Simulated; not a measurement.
**C$_{2}$H$_{4}$AuNS: density, localisation and related maps**

Input file:

```
crystal:
  periodic: [false, false, false]
  atoms:
    - {symbol: Au, position_ang: [0.097365, 0.049126, -2.238948]}
    - {symbol: N, position_ang: [0.118738, 0.048236, -0.227581]}
    - {symbol: C, position_ang: [0.128229, 0.050235, 0.941705]}
    - {symbol: C, position_ang: [0.145122, 0.057198, 2.391996]}
    - {symbol: H, position_ang: [1.054807, 0.573562, 2.759252]}
    - {symbol: H, position_ang: [0.143985, -0.980126, 2.783684]}
    - {symbol: H, position_ang: [-0.745812, 0.587265, 2.785245]}
    - {symbol: S, position_ang: [0.146071, 0.086267, -4.511850]}
    - {symbol: H, position_ang: [-1.088517, -0.471763, -4.683512]}
basis:
  gaussian: {orbitals: def2-TZVP, initial_orbitals: start.molden}
hamiltonian: {xc: pbe0, dispersion: d4}
scf: {omitted_lower_state_checks: [starts]}
output: {orbitals: {seedname: orbitals}}
```

Run with:

```sh
dft run in.yaml --threads 4 --pin off --events-out ev --progress --plain --max-ram 3916MiB
```

Geometry: PBE-D4/def2-SVP; core potentials replace the inner electrons of Au.

Level of theory: RKS PBE0-D4/def2-TZVP.

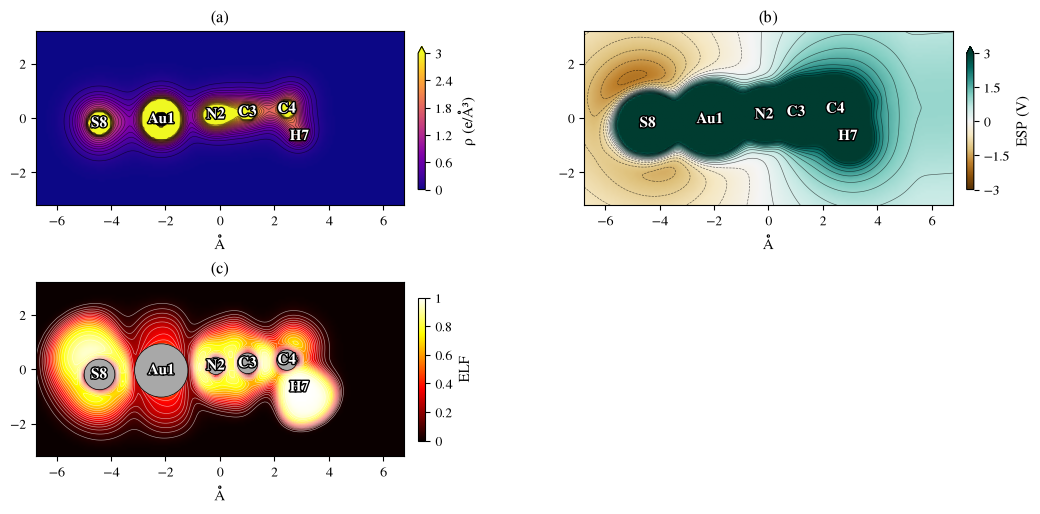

Figure 1. (a) electron density; (b) molecular electrostatic potential; (c) electron localisation function on the plane of atoms C3, C4 and H7. Grey discs cover the atomic cores in the ELF map.

Q: Read the bonding off the picture.

A: The plane passes through Au, N, C, H and S nuclei.
C–N (1.17 Å): ρ is about 3.5 e/Å³ halfway; the ELF peaks at about 0.85 between the atoms: a multiple bond.
C–C (1.45 Å): ρ at the midpoint is about 1.8 e/Å³; the ELF peaks at about 0.95 between the atoms, as expected for a covalent bond.
Au–N (2.01 Å): ρ at the midpoint is about 0.86 e/Å³; the ELF peaks at about 0.90 in the valence shell of N, 0.6 Å from its nucleus, and is about 0.15 at the midpoint.
Au–S (2.27 Å): the density is about 0.79 e/Å³ at the midpoint; the ELF peaks at about 0.80 in the valence shell of S, 0.9 Å from its nucleus, and is about 0.45 at the midpoint.
C–H (1.11 Å): ρ is about 1.9 e/Å³ halfway; the ELF climbs to about 1 towards the hydrogen, as it does in any bond to H: a covalent bond by its length.
In this plane, outside the dense part of the molecule, the potential is most negative (−1.9 V) near S8.

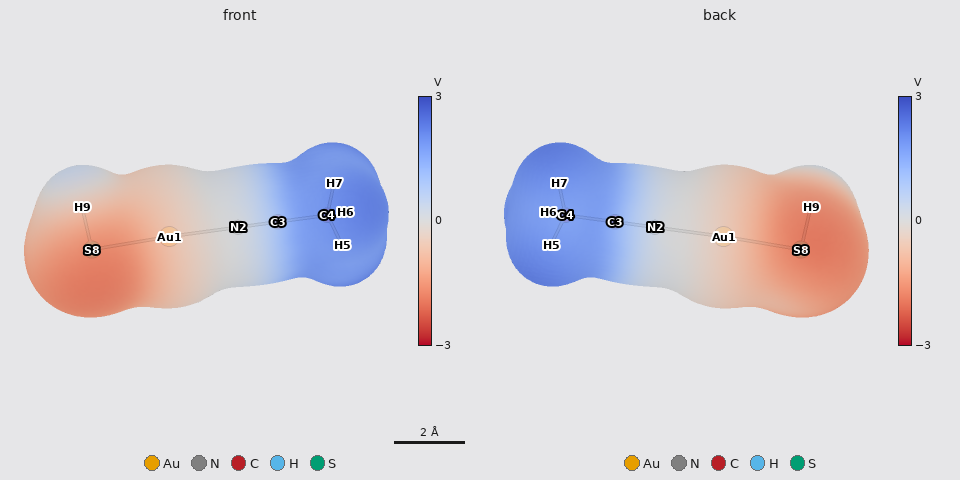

Figure 2. The molecular electrostatic potential painted on the density surface at 0.002 e/bohr³, seen from the front and from behind; red is negative and blue positive.

Q: Where is the surface potential most negative and most positive?

A: The most negative region (about −1.9 V, or −44 kcal/mol for a unit charge) lies over S8, the most positive (about +2.2 V, or +51 kcal/mol for a unit charge) over H5, H6 and H7.

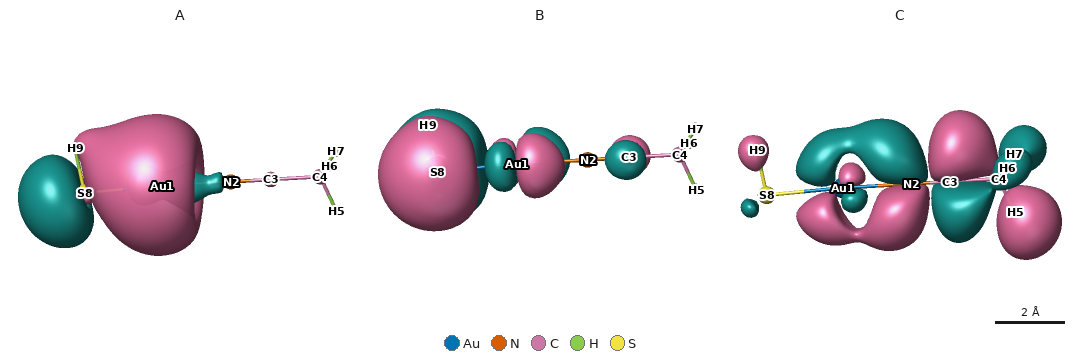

Figure 3. Three frontier orbitals at ±0.06 Å⁻³ᐟ² (teal and pink are the two phases), in no order.

Q: Order the three orbitals by energy and name them.

A: A is the HOMO−1 (−7.02 eV). Its weight (Hirshfeld) is mainly on Au1 (about 60 %) and S8 (about 35 %). B is the HOMO (−5.69 eV). Its weight (Hirshfeld) is mainly on S8 (about 80 %) and Au1 (about 15 %); largely a lone pair of S8. C is the LUMO (−0.98 eV). By Hirshfeld shares it lies mainly on C3 (about 35 %), N2 (about 25 %), Au1 (about 15 %), C4 (about 10 %) and H5 (about 5 %); π-antibonding (π*) across C3–N2.

Q: What is the HOMO–LUMO gap?

A: 4.71 eV between the orbital energies.

Timing: the PBE0-D4/def2-TZVP single point behind this (9 atoms in its input) took 1.6 s of wall time on 4 threads of Intel Xeon Platinum 8581C. The host was shared, so the time is rough. The program was a development build.
